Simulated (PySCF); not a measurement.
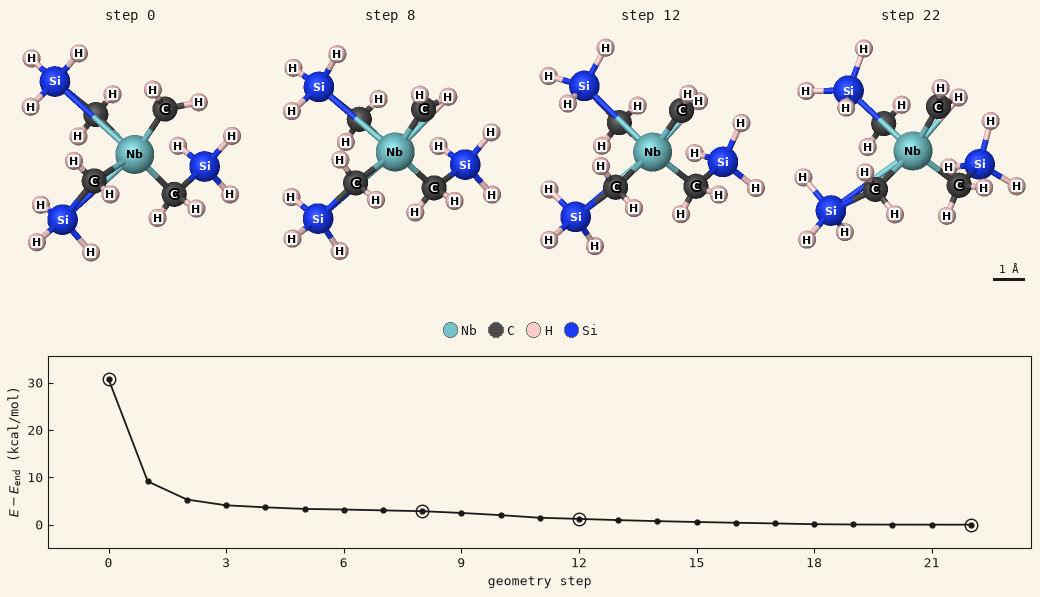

Frames of a relaxation of C$_{4}$H$_{17}$NbSi$_{3}$, marked on the history of the run. Style: ball-and-stick. Shown at a tilt.

The start comes from GFN2-xTB. Its atoms were then displaced at random by about 0.03 Å.

These are results of PySCF 2.14.0, density-fitted response routines, PBE0-D3(BJ)/def2-SVP geometry optimisation, gas phase, not measurements. 

### Describe the path.

After 22 geometry steps the energy has fallen by 30.8 kcal/mol. The largest move after the best rigid fit is that of an H atom, 1.43 Å. Largest moves by element: H 1.43 Å, Si 0.54 Å, C 0.46 Å, Nb 0.21 Å. Near-neighbour distances that change, for instance: Nb–Si 3.628 → 3.011 Å, H–Nb 2.789 → 2.339 Å, C–Nb 2.344 → 2.133 Å, H–Si 1.406 → 1.511 Å. Bond angles that change, for instance: Nb–C–H 123.8° → 146.3°, Nb–C–H 120.9° → 98.8°, Nb–C–Si 113.8° → 97.0°. Among other motions, torsion angles change about C–Nb by about 35°, C–Nb by about 25°. Cost: 25 min on 1 thread of Arm Neoverse N1, on a shared host. From step 0 to 8: an H atom moves most (0.47 Å), energy −27.9 kcal/mol. From step 8 to 12: an H atom moves most (0.70 Å), energy −1.63 kcal/mol. From step 12 to 22: an H atom moves most (0.69 Å), energy −1.22 kcal/mol.

```json
{"step": "0", "E − E(0), kcal/mol": "0.00"}
{"step": "1", "E − E(0), kcal/mol": "-21.64"}
{"step": "2", "E − E(0), kcal/mol": "-25.48"}
{"step": "3", "E − E(0), kcal/mol": "-26.69"}
{"step": "4", "E − E(0), kcal/mol": "-27.12"}
{"step": "5", "E − E(0), kcal/mol": "-27.46"}
{"step": "6", "E − E(0), kcal/mol": "-27.59"}
{"step": "7", "E − E(0), kcal/mol": "-27.77"}
{"step": "8", "E − E(0), kcal/mol": "-27.94"}
{"step": "9", "E − E(0), kcal/mol": "-28.31"}
{"step": "10", "E − E(0), kcal/mol": "-28.77"}
{"step": "11", "E − E(0), kcal/mol": "-29.33"}
{"step": "12", "E − E(0), kcal/mol": "-29.57"}
{"step": "13", "E − E(0), kcal/mol": "-29.83"}
{"step": "14", "E − E(0), kcal/mol": "-30.04"}
{"step": "15", "E − E(0), kcal/mol": "-30.22"}
{"step": "16", "E − E(0), kcal/mol": "-30.38"}
{"step": "17", "E − E(0), kcal/mol": "-30.53"}
{"step": "18", "E − E(0), kcal/mol": "-30.69"}
{"step": "19", "E − E(0), kcal/mol": "-30.75"}
{"step": "20", "E − E(0), kcal/mol": "-30.78"}
{"step": "21", "E − E(0), kcal/mol": "-30.79"}
{"step": "22", "E − E(0), kcal/mol": "-30.79"}
```
